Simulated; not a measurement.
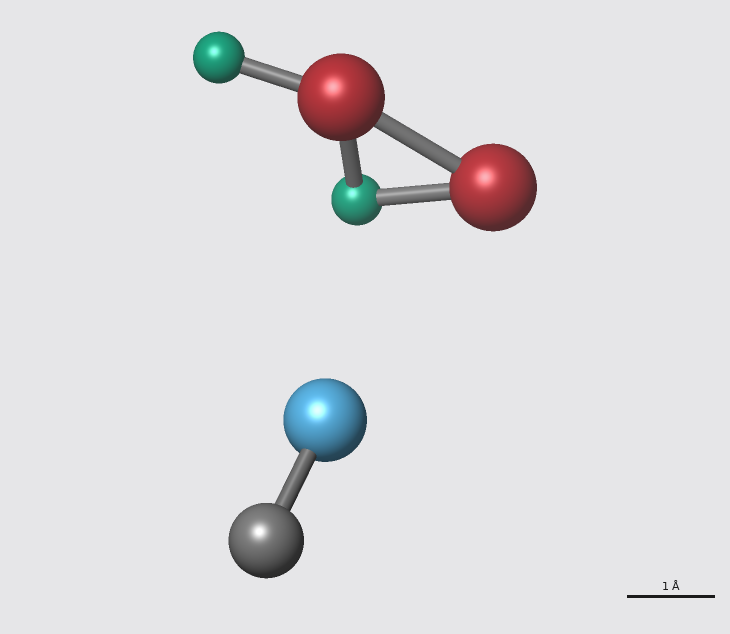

Rendered structure (ball-and-stick style). Colours: silicon red, boron grey, chlorine blue, hydrogen teal.

The computed structure is the end point of a PBE0-D4/def2-TZVP optimisation. No frequency run is at hand to confirm it as a minimum.

Question: Which formula does it have?

Answer: BClH₂Si₂, 6 atoms: 1 boron, 1 chlorine, 2 hydrogen and 2 silicon. Judged by distances it falls into 2 fragments: Si2H2, BCl.

Question: How many bonds of each kind are drawn?

Answer: 3 Si–H, 1 Si–Si, 1 B–Cl. Sticks follow a distance rule.

Question: Give the symmetry (Schoenflies symbol).

Answer: C1.

Timing: the PBE0-D4/def2-TZVP run behind this (6 atoms in its input) took 96 s on 2 threads of Arm Neoverse V1. The host was shared, and the program was a development build.
